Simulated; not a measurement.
**Geometry relaxation of GaH3Cl2**

The run: geometry relaxation of GaH3Cl2. Method and program: RKS BLYP-D4/def2-SVP.

The input holds or restrains some coordinates. It belongs to a series of runs on one base structure; here: pulled along the bonds that form and break, towards end A. Figures and captions count atoms from 1; the log counts them from 0 in places.

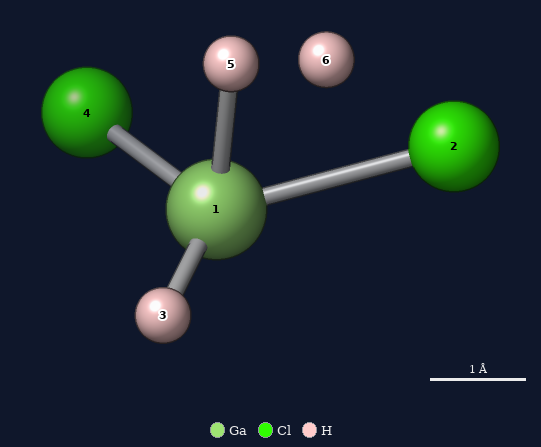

**Figure 1.** The starting structure (ball-and-stick view, seen at a tilt; atoms are numbered from 1 in the order of the input). Sticks mark near contacts.

**Input file**
```yaml
crystal:
  periodic: [false, false, false]
  atoms:
    - { symbol: Ga, position_ang: [0.0, 0.0, 0.0] }
    - { symbol: Cl, position_ang: [0.0, 0.0, 2.59] }
    - { symbol: H, position_ang: [1.3596, 0.0, -0.785] }
    - { symbol: Cl, position_ang: [-1.9398, 0.0, -1.12] }
    - { symbol: H, position_ang: [-0.2395, -1.7584, 0.5897] }
    - { symbol: H, position_ang: [-0.2038, -1.4964, 1.5637] }
basis:
  gaussian: { orbitals: def2-SVP }
hamiltonian:
  xc: blyp
  dispersion: d4
relax:
  f_tol: 0.15
  max_steps: 25
  restrain:
    - { distance: [0, 4], at: 2.77, k: 30.0 }
    - { distance: [5, 1], at: 2.57, k: 30.0 }
    - { distance: [0, 1], at: 2.24, k: 30.0 }
    - { distance: [5, 4], at: 0.66, k: 30.0 }
output:
  orbitals: {}
```

Run on 2 threads of Arm Neoverse V2, 24 GiB of memory available, shared host.

Launched with:
```bash
dft run input.yaml --threads 2 --pin off --max-ram 3072MiB --backend cpu --events-out ev --progress --plain --runs-dir out
```

**Log**
```
The last accepted step is kept in [file] (removed where the run ends without a failure and the disk answers)
Engine: dft, aarch64-unknown-linux-gnu
Functional definition: BLYP
  parameter beta = 0.0042
  parameter a = 0.04918
  parameter b = 0.132
  parameter c = 0.2533
  parameter d = 0.349
  exchange = b88_x(beta = beta)
  correlation = lyp_c(a = a, b = b, c = c, d = d)
919 factors; their error is unknown
mean field evaluation 1: about -77457.3373 eV, gradient 3.7e1 eV
mean field evaluation 2: about -77452.0896 eV, gradient 6.4e1 eV
mean field evaluation 4: about -77459.5097 eV, gradient 3.4e0 eV
mean field evaluation 8: about -77459.4925 eV, gradient 9.0e-2 eV
mean field -77459.49252284 eV, -2846.5838462846 hartree, gradient 4.6e-5 eV, S^2 0.000000; 0 other end points of the search recorded, 0 dependent functions left out
the calculation of the forces begins
reference -77459.49284043 eV, -2846.5838579559 hartree; 34, 34 occupied and 49, 49 virtual orbitals, 919 factors
relax step   1: F+E_penalty+E_count = -77459.80771795 eV  Δ(F+E_penalty+E_count) = +0.000e0 eV  max|allowed force component| = 2.035e0 eV/Å  E_restraint = 24.12039076 eV  max|allowed force component, restraints' pulls added| = 2.472e1 eV/Å  Δτ_max = 0.0000 Å  (26 SCF iters, accepted)
  distance Ga 0 - H 4 = 1.8700 Å
  distance H 5 - Cl 1 = 1.8259 Å
  distance Ga 0 - Cl 1 = 2.5900 Å
  distance H 5 - H 4 = 1.0093 Å
these checks for a lower state are left out or cut short: starts, cluster_reference, orbital_swaps, neighbouring_geometries, increment
919 factors; their error is unknown
mean field evaluation 16: about -77459.4699 eV, gradient 1.1e1 eV
mean field -77460.01357980 eV, -2846.6029947746 hartree, gradient 1.0e-5 eV, S^2 0.000000; 0 other end points of the search recorded, 0 dependent functions left out
the calculation of the forces begins
reference -77460.01389943 eV, -2846.6030065209 hartree; 34, 34 occupied and 49, 49 virtual orbitals, 919 factors
relax step   2: F+E_penalty+E_count = -77460.29838783 eV  Δ(F+E_penalty+E_count) = -4.907e-1 eV  max|allowed force component| = 1.567e0 eV/Å  E_restraint = 9.76530722 eV  max|allowed force component, restraints' pulls added| = 1.557e1 eV/Å  Δτ_max = 0.1949 Å  (32 SCF iters, accepted)
  distance Ga 0 - H 4 = 2.1969 Å
  distance H 5 - Cl 1 = 2.0994 Å
  distance Ga 0 - Cl 1 = 2.5255 Å
  distance H 5 - H 4 = 0.8000 Å
these checks for a lower state are left out or cut short: starts, cluster_reference, orbital_swaps, neighbouring_geometries, increment
919 factors; their error is unknown
mean field -77460.25814331 eV, -2846.6119823179 hartree, gradient 1.9e-5 eV, S^2 0.000000; 0 other end points of the search recorded, 0 dependent functions left out
the calculation of the forces begins
reference -77460.25845999 eV, -2846.6119939555 hartree; 34, 34 occupied and 49, 49 virtual orbitals, 919 factors
relax step   3: F+E_penalty+E_count = -77460.54004517 eV  Δ(F+E_penalty+E_count) = -2.417e-1 eV  max|allowed force component| = 3.045e0 eV/Å  E_restraint = 1.64688397 eV  max|allowed force component, restraints' pulls added| = 8.404e0 eV/Å  Δτ_max = 0.1945 Å  (31 SCF iters, accepted)
  distance Ga 0 - H 4 = 2.5231 Å
  distance H 5 - Cl 1 = 2.3982 Å
  distance Ga 0 - Cl 1 = 2.3753 Å
  distance H 5 - H 4 = 0.6919 Å
these checks for a lower state are left out or cut short: starts, cluster_reference, orbital_swaps, neighbouring_geometries, increment
919 factors; their error is unknown
mean field evaluation 32: about -77460.5640 eV, gradient 8.2e0 eV
mean field -77460.61418076 eV, -2846.6250664529 hartree, gradient 1.8e-5 eV, S^2 0.000000; 0 other end points of the search recorded, 0 dependent functions left out
the calculation of the forces begins
reference -77460.61449690 eV, -2846.6250780708 hartree; 34, 34 occupied and 49, 49 virtual orbitals, 919 factors
relax step   4: F+E_penalty+E_count = -77460.90196381 eV  Δ(F+E_penalty+E_count) = -3.619e-1 eV  max|allowed force component| = 2.913e0 eV/Å  E_restraint = 0.02913837 eV  max|allowed force component, restraints' pulls added| = 2.354e0 eV/Å  Δτ_max = 0.1946 Å  (27 SCF iters, accepted)
  distance Ga 0 - H 4 = 2.7373 Å
  distance H 5 - Cl 1 = 2.5696 Å
  distance Ga 0 - Cl 1 = 2.2358 Å
  distance H 5 - H 4 = 0.6892 Å
these checks for a lower state are left out or cut short: starts, cluster_reference, orbital_swaps, neighbouring_geometries, increment
919 factors; their error is unknown
mean field -77460.90020573 eV, -2846.6355776767 hartree, gradient 2.5e-5 eV, S^2 0.000000; 0 other end points of the search recorded, 0 dependent functions left out
the calculation of the forces begins
reference -77460.90051886 eV, -2846.6355891840 hartree; 34, 34 occupied and 49, 49 virtual orbitals, 919 factors
relax step   5: F+E_penalty+E_count = -77461.19088438 eV  Δ(F+E_penalty+E_count) = -2.889e-1 eV  max|allowed force component| = 1.118e0 eV/Å  E_restraint = 0.08847161 eV  max|allowed force component, restraints' pulls added| = 4.409e-1 eV/Å  Δτ_max = 0.1927 Å  (31 SCF iters, accepted)
  distance Ga 0 - H 4 = 2.7591 Å
  distance H 5 - Cl 1 = 2.5834 Å
  distance Ga 0 - Cl 1 = 2.2175 Å
  distance H 5 - H 4 = 0.7314 Å
these checks for a lower state are left out or cut short: starts, cluster_reference, orbital_swaps, neighbouring_geometries, increment
919 factors; their error is unknown
mean field -77460.91565118 eV, -2846.6361452865 hartree, gradient 1.5e-5 eV, S^2 0.000000; 0 other end points of the search recorded, 0 dependent functions left out
the calculation of the forces begins
reference -77460.91596691 eV, -2846.6361568894 hartree; 34, 34 occupied and 49, 49 virtual orbitals, 919 factors
relax step   6: F+E_penalty+E_count = -77461.20356140 eV  Δ(F+E_penalty+E_count) = -1.268e-2 eV  max|allowed force component| = 7.561e-1 eV/Å  E_restraint = 0.15097733 eV  max|allowed force component, restraints' pulls added| = 2.153e0 eV/Å  Δτ_max = 0.1882 Å  (26 SCF iters, rejected (line search))
  distance Ga 0 - H 4 = 2.7603 Å
  distance H 5 - Cl 1 = 2.5827 Å
  distance Ga 0 - Cl 1 = 2.2231 Å
  distance H 5 - H 4 = 0.7576 Å
these checks for a lower state are left out or cut short: starts, cluster_reference, orbital_swaps, neighbouring_geometries, increment
919 factors; their error is unknown
mean field -77460.89861793 eV, -2846.6355193261 hartree, gradient 2.5e-5 eV, S^2 0.000000; 0 other end points of the search recorded, 0 dependent functions left out
the calculation of the forces begins
reference -77460.89893220 eV, -2846.6355308754 hartree; 34, 34 occupied and 49, 49 virtual orbitals, 919 factors
relax step   7: F+E_penalty+E_count = -77461.18677133 eV  Δ(F+E_penalty+E_count) = +4.113e-3 eV  max|allowed force component| = 1.348e0 eV/Å  E_restraint = 0.06393475 eV  max|allowed force component, restraints' pulls added| = 1.489e-1 eV/Å  Δτ_max = 0.0922 Å  (26 SCF iters, accepted)
  distance Ga 0 - H 4 = 2.7697 Å
  distance H 5 - Cl 1 = 2.5790 Å
  distance Ga 0 - Cl 1 = 2.2218 Å
  distance H 5 - H 4 = 0.7221 Å
919 factors; their error is unknown
mean field evaluation 64: about -77455.3301 eV, gradient 5.9e1 eV
```

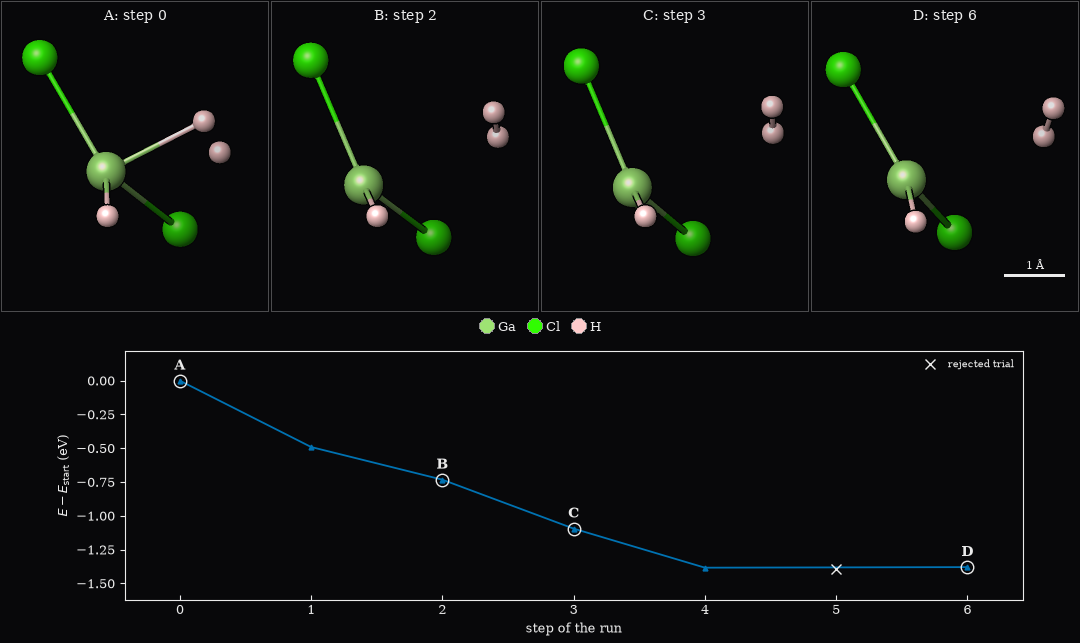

**Figure 2.** Frames of the restrained relaxation (ball-and-stick view, seen at a tilt) above the curves, on which the letters mark them (the first geometry is step 0 here and step 1 in the log).

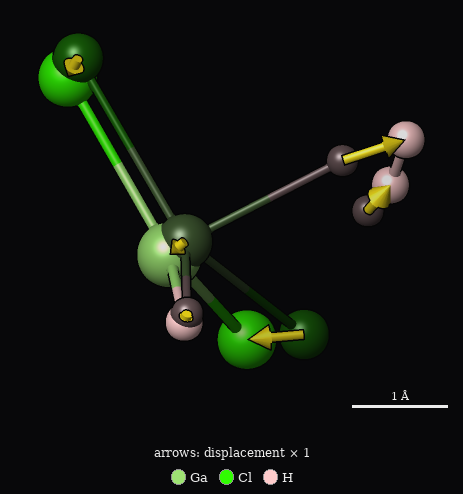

**Figure 3.** Start (faint) and end (solid) with the displacements as yellow arrows, at true length (ball-and-stick view, seen at a tilt). The two geometries are laid on each other by the best rigid fit. Over 6 geometry steps the energy falls by 1.379 eV. Largest force component: 2 eV/Å at the start, 1.3 eV/Å at the end. The line search rejected the trial step at point 5 (counted from 0) and went back. The largest move after the best rigid fit is that of H5, 0.70 Å. By element the largest moves are H 0.70 Å, Cl 0.61 Å, Ga 0.24 Å. Among the contacts that change: Ga1–H5 1.870 → 2.770 Å, Ga1–Cl2 2.590 → 2.222 Å, H5–H6 1.009 → 0.722 Å, Ga1–Cl4 2.240 → 2.172 Å. New bonds form: H5–H6 (1.01 → 0.72 Å). Among the angles that change: Cl2–Ga1–Cl4 120.0° → 114.6°, H3–Ga1–Cl4 120.0° → 123.9°. (Atoms are counted from 1 in the order of the input.)

```
mean field -77460.89861793 eV, -2846.6355193261 hartree, gradient 2.5e-5 eV, S^2 0.000000; 1 other end points of the search recorded, 0 dependent functions left out
the calculation of the forces begins
reference -77460.89893220 eV, -2846.6355308754 hartree; 34, 34 occupied and 49, 49 virtual orbitals, 919 factors
Total energy: -77461.18708560 eV, -2846.6461203175 hartree
Atom 0 at     0.017611     0.230391     0.057656 Å, force    -0.174063     0.070847     0.573388 eV/Å
Atom 1 at    -0.081327     0.487694     2.262314 Å, force     0.041611     0.175831    -0.465140 eV/Å
Atom 2 at     1.378140     0.087631    -0.682948 Å, force     0.046184    -0.011171    -0.042132 eV/Å
Atom 3 at    -1.908276     0.274583    -0.944853 Å, force     0.079214     0.017495     0.012195 eV/Å
Atom 4 at    -0.234917    -2.421170     0.816963 Å, force    -0.095511    -1.331299    -1.348267 eV/Å
Atom 5 at    -0.194731    -1.913929     1.329268 Å, force     0.102566     1.078297     1.269956 eV/Å
Dipole moment:     0.276855    -0.108987    -0.192968 e Å
```

**Trajectory as extended XYZ (Å, eV, eV/Å), 7 frames, from step=1 to step=7**
```
6
Properties=species:S:1:pos:R:3:forces:R:3 step=1 energy=-77459.80772
Ga    0.0000    0.0000    0.0000   -0.7335  -0.6633   0.6677
Cl    0.0000    0.0000    2.5900   -0.0087   0.5723  -0.9210
H     1.3596    0.0000   -0.7850    0.0269   0.2613   0.2628
Cl   -1.9398    0.0000   -1.1200    0.6271   0.3164   0.5614
H    -0.2395   -1.7584    0.5897    0.0610  -0.3173   1.4639
H    -0.2038   -1.4964    1.5637    0.0272  -0.1694  -2.0348
6
Properties=species:S:1:pos:R:3:forces:R:3 step=2 energy=-77460.29839
Ga    0.0129    0.1573    0.0416   -0.7819  -0.6065   1.1938
Cl    0.0160    0.1256    2.5669    0.0200   0.9043  -1.5671
H     1.3590    0.0049   -0.7809   -0.1156   0.2019   0.2839
Cl   -1.9299    0.0055   -1.1116    0.8892   0.2909   0.7193
H    -0.2608   -1.9236    0.6908   -0.0278  -0.4297   0.0600
H    -0.2206   -1.6245    1.4317    0.0161  -0.3608  -0.6899
6
Properties=species:S:1:pos:R:3:forces:R:3 step=3 energy=-77460.54005
Ga    0.0218    0.3324    0.1192   -0.4815  -1.0211   0.4591
Cl    0.0342    0.2903    2.4941   -0.0459   0.6713  -1.5979
H     1.3482    0.0085   -0.7699   -0.4447   0.4325   0.5371
Cl   -1.9029    0.0125   -1.0898    0.9874   0.4441   0.8624
H    -0.2823   -2.0967    0.7301   -0.2387  -1.6803  -3.0451
H    -0.2425   -1.8018    1.3547    0.2233   1.1535   2.7845
6
Properties=species:S:1:pos:R:3:forces:R:3 step=4 energy=-77460.90196
Ga    0.0542    0.3712    0.1191   -1.4523  -0.5716   0.7259
Cl    0.0370    0.4255    2.3542   -0.0584   0.4393  -0.7157
H     1.2788    0.0714   -0.6938    0.9953   0.0989  -0.4395
Cl   -1.8409    0.0628   -1.0249    0.5112   0.3579   0.5329
H    -0.3050   -2.2688    0.7470   -0.3087  -1.8542  -2.9125
H    -0.2475   -1.9169    1.3368    0.3130   1.5297   2.8090
6
Properties=species:S:1:pos:R:3:forces:R:3 step=5 energy=-77461.19088
Ga    0.0109    0.2083    0.0752    0.1841   0.1390   0.6199
Cl   -0.0610    0.5103    2.2709    0.0137   0.1399  -0.4014
H     1.3797    0.1007   -0.6569    0.0416  -0.0309  -0.0492
Cl   -1.8892    0.2210   -0.9261   -0.2499   0.0210  -0.1410
H    -0.3008   -2.4309    0.8169   -0.2355  -1.1181  -0.9588
H    -0.1632   -1.8642    1.2583    0.2460   0.8491   0.9306
6
Properties=species:S:1:pos:R:3:forces:R:3 step=6 energy=-77461.20356 accepted=F
Ga    0.0272    0.2797    0.0616   -0.4132  -0.1191   0.7561
Cl   -0.0287    0.4670    2.2761   -0.0153   0.2630  -0.5019
H     1.3482    0.1125   -0.6949    0.4092   0.0245  -0.2010
Cl   -1.8792    0.2121   -0.9722    0.0083   0.0912   0.0607
H    -0.2359   -2.3751    0.7701   -0.0155  -0.3406  -0.3470
H    -0.2551   -1.9511    1.3976    0.0264   0.0810   0.2332
6
Properties=species:S:1:pos:R:3:forces:R:3 step=7 energy=-77461.18677
Ga    0.0176    0.2304    0.0577   -0.1741   0.0708   0.5734
Cl   -0.0813    0.4877    2.2623    0.0416   0.1758  -0.4651
H     1.3781    0.0876   -0.6829    0.0462  -0.0112  -0.0421
Cl   -1.9083    0.2746   -0.9449    0.0792   0.0175   0.0122
H    -0.2349   -2.4212    0.8170   -0.0955  -1.3313  -1.3483
H    -0.1947   -1.9139    1.3293    0.1026   1.0783   1.2700
```

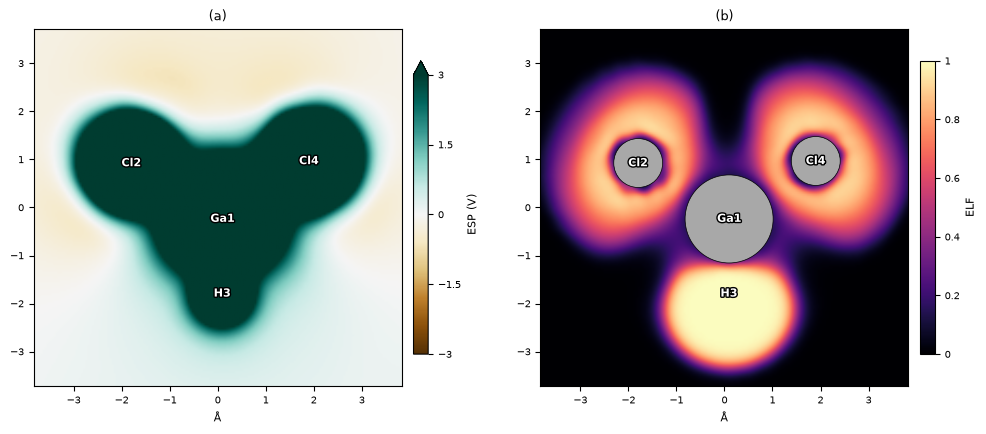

**Figure 4.** (a) electrostatic potential; (b) ELF on the plane of atoms Cl2, Ga1 and H3. Grey discs, where drawn, cover atomic cores. The section cuts through Ga, Cl and H sites. Ga–Cl (2.17 Å): the ELF peaks at about 0.85 in the valence shell of Cl, 0.8 Å from its nucleus, and is about 0.55 at the midpoint. Ga–Cl (2.22 Å): the ELF peaks at about 0.85 in the valence shell of Cl, 0.9 Å from its nucleus, and is about 0.55 at the midpoint. Ga–H (1.56 Å): the ELF climbs to about 1 towards the hydrogen, as it does in any bond to H.

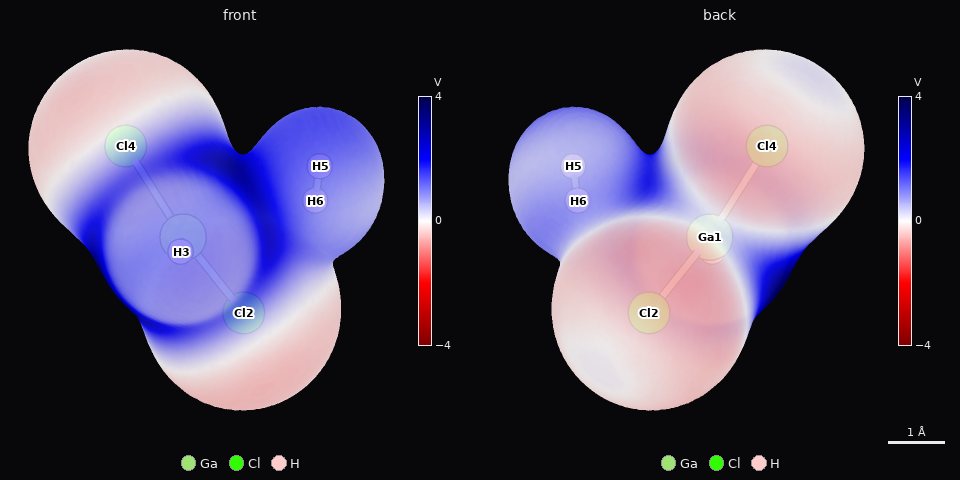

**Figure 5.** The electrostatic potential painted on the density surface at 0.004 e/bohr³, seen face on and from behind; red is negative and blue positive. A positive charge is drawn to the negative regions and a negative charge to the positive ones.

**Key numbers**

```tsv
quantity	value
outcome	converged under the restraints of the input
total energy	−77461.1871 eV
mean-field energy	−77460.8989 eV
largest force (length of the vector) at the end, held atoms and coordinates included	1.897 eV/Å
wall time	8.1 s (CPU time 15 s)
peak memory	0.12 GiB
```
